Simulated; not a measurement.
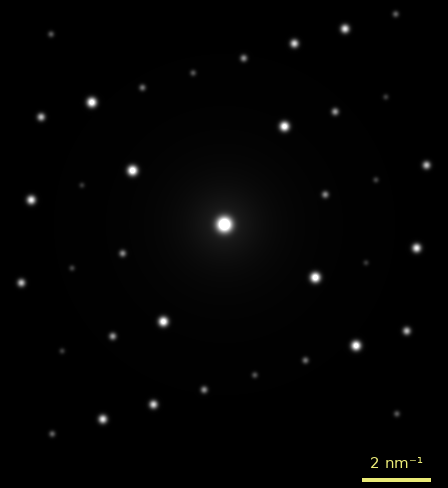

Kinematic zone-axis pattern, calculated for 120 keV electrons with B = 0.5 Å².

Phase: Cs2HgS2, space group Pbam (No. 55), a = 8.15 Å, b = 10.38 Å, c = 4.67 Å. Structure: the end point of a relaxation with the program, DFT, PAW plane waves, pbe; the starting structure was generated, so it need not be a known form of this composition.

```tsv
atom	site	symmetry	x	y	z
Hg	2a	..2/m	0.5000	0.5000	0.0000
Cs	4h	..m	0.3921	0.8336	0.5000
S	4g	..m	0.2394	0.5922	0.0000
```

Measure the pattern against the scale bar and name the zone.

The spots form an oblique net whose two shortest vectors correspond to d = 6.41 Å and 4.26 Å, 75.3° apart. They index as 1 -1 0 (itself too weak to see) and 0 -1 1 (itself extinct), so the zone axis is ±[111] (or an equivalent direction of <111>).

Which reflections of this zone are missing, and why?

A glide plane extinguishes reflections such as 0 1 -1, 1 0 -1, 0 3 -3; reflections such as 1 -1 0 are allowed by the space group alone, but for these atoms absent or too weak to see. In a thicker crystal double diffraction can put intensity into those places emptied by glide planes or screw axes that lie on the net of the visible spots, but never into those emptied by centring.

List the strongest reflections.

Strongest reflections with d > 1.62 Å, one of each family (|F|² from tabulated Gaussian fits of the electron scattering factors, times a small damping for the curvature of the Ewald sphere):

| hkl | d (Å) | I (strongest = 100) |
| --- | --- | --- |
| 1 -2 1 | 3.193 | 100 |
| 1 -3 2 | 1.883 | 80 |
| 2 -1 -1 | 2.944 | 76 |
| 3 -4 1 | 1.741 | 42 |
| 3 -1 -2 | 1.745 | 28 |
| 3 -2 -1 | 2.140 | 9 |

Run time: the run behind this (10 atoms in its input) needed 3.4 min on 2 threads of Arm Neoverse V1, with a peak memory of 1.1 GiB. The command was `dft run input.yaml --threads 2 --pin off --max-ram 2560MiB --backend cpu --events-out ev --progress --plain --runs-dir out`. The host was shared, and the program was a development build.
